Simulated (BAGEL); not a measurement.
**singlet CH2F3Si+: levels of theory compared**

Wanted: a comparison of 5 runs (HF/def2-SVP, B3LYP/6-31G*, B3LYP/def2-SVP, PBE0/def2-SVP, RI-MP2/def2-SVP) of singlet CH2F3Si+. 

The results are computed with BAGEL 1.2.2.

## (1) The system as given

CH2F3Si+: 7 atoms, total charge +1, spin state singlet. As SMILES of the parent species, `[CH2][Si](F)(F)F`. The shape is that of a PBE0-D4/def2-TZVP optimisation. That shape belongs to the parent species and isn't relaxed for this state.

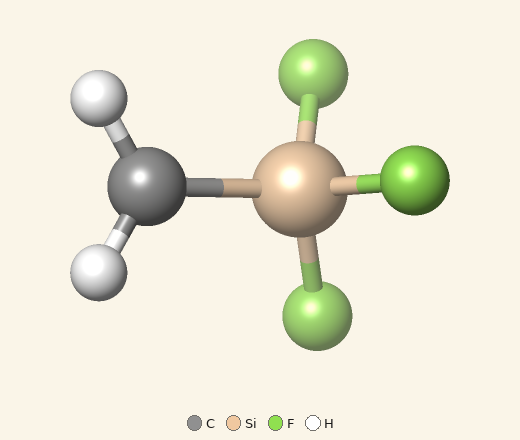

Viewed from a chosen angle; carbon grey, silicon light orange, fluorine green, hydrogen white.

## (2) A single-point energy at HF/def2-SVP (density fitting with qzvpp-jkfit) (run 1)

Input file input.json:

```json
{ "bagel": [

{
  "title": "molecule",
  "basis": "svp",
  "df_basis": "qzvpp-jkfit",
  "angstrom": true,
  "geometry": [
    { "atom": "C", "xyz": [      -0.691800,       0.401700,       0.763500 ] },
    { "atom": "Si", "xyz": [       0.442900,      -0.260900,      -0.483500 ] },
    { "atom": "F", "xyz": [       0.009400,       0.178500,      -1.934200 ] },
    { "atom": "F", "xyz": [       0.495400,      -1.838000,      -0.481100 ] },
    { "atom": "F", "xyz": [       1.916900,       0.241300,      -0.236600 ] },
    { "atom": "H", "xyz": [      -1.731100,       0.616200,       0.542200 ] },
    { "atom": "H", "xyz": [      -0.380400,       0.593100,       1.784100 ] }
  ]
},

{
  "title": "hf",
  "charge": 1
},

{
  "title": "print",
  "file": "orbitals.molden",
  "orbitals": true
}

]}
```

Started as:

```sh
$ BAGEL_NUM_THREADS=1 BAGEL input.json > input.out
```

Standard output:

```text
* using 1 threads per process

  ===============================================================
  ===============================================================

  *** Geometry ***

  { "atom" : "C", "xyz" : [     -1.307313,      0.759103,      1.442806 ] },
  { "atom" : "Si", "xyz" : [      0.836960,     -0.493030,     -0.913683 ] },
  { "atom" : "F", "xyz" : [      0.017763,      0.337316,     -3.655108 ] },
  { "atom" : "F", "xyz" : [      0.936170,     -3.473317,     -0.909147 ] },
  { "atom" : "F", "xyz" : [      3.622416,      0.455991,     -0.447109 ] },
  { "atom" : "H", "xyz" : [     -3.271305,      1.164449,      1.024610 ] },
  { "atom" : "H", "xyz" : [     -0.718852,      1.120797,      3.371460 ] },

  Number of auxiliary basis functions:      470

  Since a DF basis is specified, we compute 2- and 3-index integrals:
    o Being stored without compression. Storage requirement is 0.027 GB

  Number of basis functions:       84
  Number of electrons      :       49

    * METHOD: MOLECULE                             0.18

  *** RHF ***

  === Nuclear Repulsion ===
   252.9033893138

      * DIIS with orbital gradients will be used.

  === RHF iteration (svp) ===
      0       -625.37106359          0.02486209           0.06
      1       -625.58159604          0.01578983           0.07
      2       -625.70112367          0.00122005           0.06
      3       -625.70227802          0.00022953           0.06
      4       -625.70232099          0.00006075           0.06
      5       -625.70232399          0.00002577           0.07
      6       -625.70232447          0.00000911           0.06
      7       -625.70232457          0.00000170           0.06
      8       -625.70232457          0.00000053           0.06
      9       -625.70232457          0.00000031           0.07
     10       -625.70232457          0.00000016           0.06
     11       -625.70232457          0.00000006           0.06
     12       -625.70232457          0.00000001           0.06
     13       -625.70232457          0.00000000           0.06
    * SCF iteration converged.

    * Permanent dipole moment:
           (    2.446328,    -1.410229,    -2.690209) a.u.

    * METHOD: HF                                   1.04

    * METHOD: PRINT                                0.01

  ===============================================================
```

Wall time 1.4 s (1 thread of Arm Neoverse V2, shared host); peak memory 0.11 GiB.

## (3) A single-point energy at B3LYP/6-31G(d) (density fitting with qzvpp-jkfit, spherical functions) (run 2)

Input file input.json:

```json
{ "bagel" : [

{
  "title" : "molecule",
  "basis" : "6-31gs.json",
  "df_basis" : "qzvpp-jkfit",
  "angstrom" : true,
  "geometry" : [
    { "atom" : "C", "xyz" : [   -0.691800,    0.401700,    0.763500 ] },
    { "atom" : "Si", "xyz" : [    0.442900,   -0.260900,   -0.483500 ] },
    { "atom" : "F", "xyz" : [    0.009400,    0.178500,   -1.934200 ] },
    { "atom" : "F", "xyz" : [    0.495400,   -1.838000,   -0.481100 ] },
    { "atom" : "F", "xyz" : [    1.916900,    0.241300,   -0.236600 ] },
    { "atom" : "H", "xyz" : [   -1.731100,    0.616200,    0.542200 ] },
    { "atom" : "H", "xyz" : [   -0.380400,    0.593100,    1.784100 ] }
  ]
},
{
  "title" : "ks",
  "xc_func" : "b3lyp",
  "charge" : 1
},
{
  "title" : "print",
  "file" : "orbitals.molden",
  "orbitals" : true
}

]}
```

The basis set 6-31G* is read from a file made from the Basis Set Exchange's data (not shown).

Started as:

```sh
$ BAGEL_NUM_THREADS=1 BAGEL input.json > input.out
```

Standard output:

```text
* using 1 threads per process

  ===============================================================
  ===============================================================

  *** Geometry ***

  { "atom" : "C", "xyz" : [     -1.307313,      0.759103,      1.442806 ] },
  { "atom" : "Si", "xyz" : [      0.836960,     -0.493030,     -0.913683 ] },
  { "atom" : "F", "xyz" : [      0.017763,      0.337316,     -3.655108 ] },
  { "atom" : "F", "xyz" : [      0.936170,     -3.473317,     -0.909147 ] },
  { "atom" : "F", "xyz" : [      3.622416,      0.455991,     -0.447109 ] },
  { "atom" : "H", "xyz" : [     -3.271305,      1.164449,      1.024610 ] },
  { "atom" : "H", "xyz" : [     -0.718852,      1.120797,      3.371460 ] },

  Number of auxiliary basis functions:      470

  Since a DF basis is specified, we compute 2- and 3-index integrals:
    o Being stored without compression. Storage requirement is 0.023 GB

  Number of basis functions:       78
  Number of electrons      :       49

    * METHOD: MOLECULE                             0.19

  *** Kohn-Sham DFT ***

    * Removing 12616 points whose weight is below 1.00e-10
    * Grid points: 91726

  === Nuclear Repulsion ===
   252.9033893138

       - DIIS with orbital gradients will be used.

  === KS iteration (b3lyp / 6-31gs.json) ===
      0       -593.42284064          0.12743303           0.29
      1       -470.00523743          0.19571050           0.28
      2       -556.53019758          0.14116638           0.28
      3       -622.70996110          0.08074550           0.28
      4       -624.59901013          0.06700359           0.28
      5       -625.98476839          0.05786259           0.27
      6       -627.95751222          0.01547538           0.28
      7       -628.05224974          0.00606049           0.28
      8       -628.06379690          0.00328399           0.28
      9       -628.06798106          0.00064209           0.28
     10       -628.06814786          0.00022185           0.28
     11       -628.06816647          0.00007480           0.28
     12       -628.06816881          0.00001788           0.28
     13       -628.06816894          0.00001211           0.27
     14       -628.06816900          0.00000358           0.28
     15       -628.06816901          0.00000107           0.28
     16       -628.06816901          0.00000045           0.28
     17       -628.06816901          0.00000027           0.27
     18       -628.06816901          0.00000010           0.27
     19       -628.06816901          0.00000007           0.28
     20       -628.06816901          0.00000002           0.28
     21       -628.06816901          0.00000001           0.28
    * SCF iteration converged.

    * Permanent dipole moment:
           (    2.121477,    -1.177535,    -2.340399) a.u.

    * METHOD: KS                                   6.47

    * METHOD: PRINT                                0.01

  ===============================================================
```

Wall time 6.9 s (1 thread of Arm Neoverse V2, shared host); peak memory 0.36 GiB.

Runs 3 to 4 aren't shown in full; the table further down has their settings and results.

## (4) A single-point energy at RI-MP2/def2-SVP (density fitting with qzvpp-jkfit) (run 5)

Input file job.json:

```json
{ "bagel": [

{
  "title": "molecule",
  "basis": "svp",
  "df_basis": "qzvpp-jkfit",
  "angstrom": true,
  "geometry": [
    { "atom": "C", "xyz": [   -0.691800,    0.401700,    0.763500 ] },
    { "atom": "Si", "xyz": [    0.442900,   -0.260900,   -0.483500 ] },
    { "atom": "F", "xyz": [    0.009400,    0.178500,   -1.934200 ] },
    { "atom": "F", "xyz": [    0.495400,   -1.838000,   -0.481100 ] },
    { "atom": "F", "xyz": [    1.916900,    0.241300,   -0.236600 ] },
    { "atom": "H", "xyz": [   -1.731100,    0.616200,    0.542200 ] },
    { "atom": "H", "xyz": [   -0.380400,    0.593100,    1.784100 ] }
  ]
},
{
  "title": "hf",
  "charge": 1
},
{
  "title": "mp2",
  "charge": 1,
  "ncore": 9
}

]}
```

Started as:

```sh
$ BAGEL_NUM_THREADS=1 BAGEL job.json > job.out
```

Standard output:

```text
* using 1 threads per process

  ===============================================================
  ===============================================================

  *** Geometry ***

  { "atom" : "C", "xyz" : [     -1.307313,      0.759103,      1.442806 ] },
  { "atom" : "Si", "xyz" : [      0.836960,     -0.493030,     -0.913683 ] },
  { "atom" : "F", "xyz" : [      0.017763,      0.337316,     -3.655108 ] },
  { "atom" : "F", "xyz" : [      0.936170,     -3.473317,     -0.909147 ] },
  { "atom" : "F", "xyz" : [      3.622416,      0.455991,     -0.447109 ] },
  { "atom" : "H", "xyz" : [     -3.271305,      1.164449,      1.024610 ] },
  { "atom" : "H", "xyz" : [     -0.718852,      1.120797,      3.371460 ] },

  Number of auxiliary basis functions:      470

  Since a DF basis is specified, we compute 2- and 3-index integrals:
    o Being stored without compression. Storage requirement is 0.027 GB

  Number of basis functions:       84
  Number of electrons      :       49

    * METHOD: MOLECULE                             0.18

  *** RHF ***

  === Nuclear Repulsion ===
   252.9033893138

      * DIIS with orbital gradients will be used.

  === RHF iteration (svp) ===
      0       -625.37106359          0.02486209           0.06
      1       -625.58159604          0.01578983           0.06
      2       -625.70112367          0.00122005           0.06
      3       -625.70227802          0.00022953           0.06
      4       -625.70232099          0.00006075           0.06
      5       -625.70232399          0.00002577           0.06
      6       -625.70232447          0.00000911           0.06
      7       -625.70232457          0.00000170           0.06
      8       -625.70232457          0.00000053           0.06
      9       -625.70232457          0.00000031           0.06
     10       -625.70232457          0.00000016           0.06
     11       -625.70232457          0.00000006           0.06
     12       -625.70232457          0.00000001           0.06
     13       -625.70232457          0.00000000           0.06
    * SCF iteration converged.

    * Permanent dipole moment:
           (    2.446328,    -1.410229,    -2.690209) a.u.

    * METHOD: HF                                   1.01

  *** RHF ***

  === Nuclear Repulsion ===
   252.9033893138

      * DIIS with orbital gradients will be used.

  === RHF iteration (svp) ===
      0       -625.70232457          0.00000000           0.06
    * SCF iteration converged.

    * Permanent dipole moment:
           (    2.446328,    -1.410229,    -2.690209) a.u.

  === DF-MP2 calculation ===

    * freezing 9 orbitals
    * 3-index integral transformation done
    * assembly done

      MP2 correlation energy:   -0.7402777306      0.04

      MP2 total energy:       -626.4426023050

    * METHOD: MP2                                  0.18

  ===============================================================
```

It took 1.6 s on 1 thread of Arm Neoverse V2, shared host; peak memory 0.12 GiB.

## (5) Overview of the runs

```
run                                                                 level  frozen core orbitals  energy (Eh)  HOMO energy (eV)  LUMO energy (eV)  HOMO–LUMO gap (eV)  wall time
  1                        HF/def2-SVP (density fitting with qzvpp-jkfit)                     –  -625.702325            -23.07             -8.92               14.14      1.4 s
  2  B3LYP/6-31G* (density fitting with qzvpp-jkfit, spherical functions)                     –  -628.068169            -16.94            -13.53                3.42      6.9 s
  3                     B3LYP/def2-SVP (density fitting with qzvpp-jkfit)                     –  -627.726854            -17.13            -13.68                3.45      8.7 s
  4                      PBE0/def2-SVP (density fitting with qzvpp-jkfit)                     –  -627.251835            -17.50            -13.50                4.00      8.4 s
  5                    RI-MP2/def2-SVP (density fitting with qzvpp-jkfit)                     9  -626.442602                 –                 –                   –      1.6 s
```

## (6) What came out

| quantity | value |
| --- | --- |
| run 5: total energy | -626.44260 Eh |
| run 5: correlation energy (9 core orbitals frozen) | -740.3 mEh |

**Reading.** Over runs 1, 2, 3, 4 the HOMO–LUMO gap runs from 3.42 eV (B3LYP/6-31G*) to 14.14 eV (HF/def2-SVP). The two ends differ in method and basis. Totals of different functionals can't be ranked against each other. All runs together took 27 s, the longest 8.7 s.
